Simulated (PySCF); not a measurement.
# [MoO2]2+: singlet, from a end-on start

Program: PySCF 2.14.0. Level of theory: PBE0, basis Mo def2-TZVP with ECP28, O def2-TZVP, scalar-relativistic core potentials, no spin–orbit coupling, density fitting. These are calculated values, not measurements.

**1. The system as given**

3 atoms, charge 2, spin multiplicity 1.

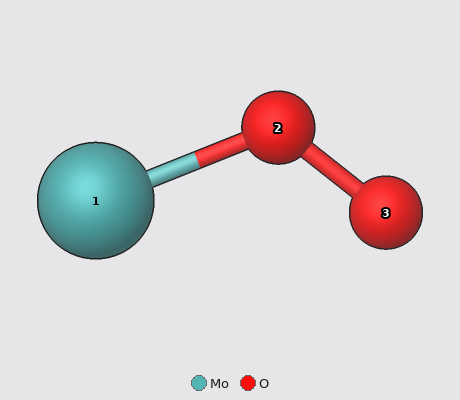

Start geometry, drawn with molybdenum teal, oxygen red; atoms are numbered from 1 in the order of the file.

Z-matrix (Å, degrees; charge 2 multiplicity 1):
```
Mo
O  1 2.0703
O  2 1.4450 1 119.89
```

**2. Finding the electronic state**

One driver script runs all steps and calls PySCF; scf.py shows how it sets up the SCF of each step. The optimiser is the driver's own. After this first run the driver tries any further starts and a stability analysis.

scf.py

```python
from pyscf import gto, scf, dft
mol = gto.M(atom='''
Mo     0.000000     0.000000     0.000000
O      0.000000     0.000000     2.070300
O      1.252800     0.000000     2.790300''',
    basis={'Mo': 'def2-TZVP', 'O': 'def2-TZVP'},
    ecp={'Mo': 'def2-TZVP'},
    charge=2, spin=0)
mf = dft.RKS(mol, xc='PBE0')
mf.grids.atom_grid = (50, 194)
aux = {'Mo': 'def2-universal-JKFIT', 'O': 'def2-universal-JKFIT'}
mf = mf.density_fit(auxbasis=aux)
mf.conv_tol = 1e-08
mf.diis_space = 10
mf.max_cycle = 60
mf.init_guess = 'minao'
mf.verbose = 4
mf.kernel()
```

Command:

```
> OMP_NUM_THREADS=2 python axn.py task.json out
```

**Question.** How long does this step take on 2 threads of Arm Neoverse V1, shared host?

About 25 s, with a peak of 0.4 GiB.
